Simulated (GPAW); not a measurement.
# Electron bands of CdBr₂

A single layer of CdBr₂ with a hexagonal cell, 3.1 Å from its lowest to its highest nuclei, with a = 3.900 Å in the plane. The bands below were taken from an LDA calculation by GPAW (a plane-wave cutoff of 450 eV). Dots are the computed points. Zero is the top of the valence band.

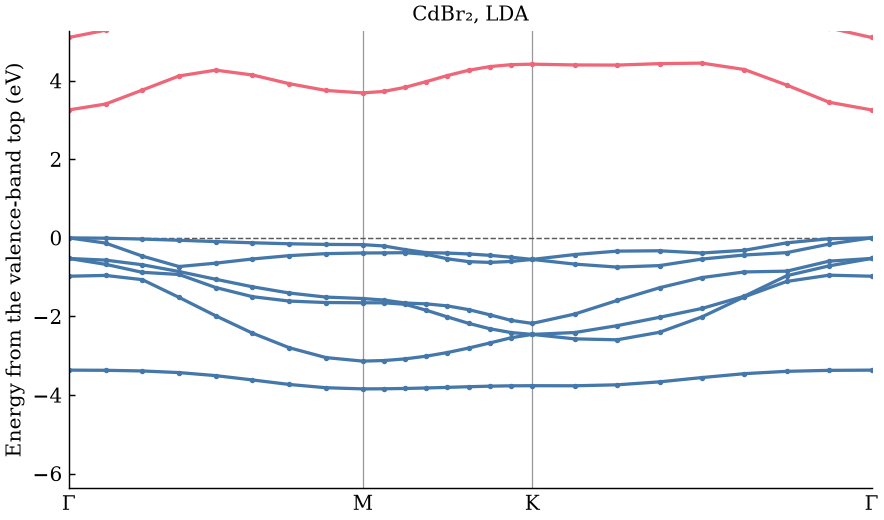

**Where on the path is the highest filled state?** At Γ.

**Where is the bottom of the conduction band?** At Γ.

**Is the gap on this path direct, and how large is it?** Direct, 3.26 eV.

Gaps from LDA tend to fall short of measured ones, often by a third or more. The run leaves out spin–orbit coupling, which splits some of these bands by up to a few tenths of an eV.

Measured cost of this study's runs, whether or not they are used above (GPAW, LDA, CdBr2, 3 atoms, cutoff 450 eV), all on 4 MPI ranks of Arm Neoverse V1, shared host:

| run | k-mesh | wall time |
| --- | --- | --- |
| SCF | 9×9×1 | 7 s |
| bands | – | 11 s |

Each time is that of one step. Some steps read the files of earlier runs, which need not all be listed here.
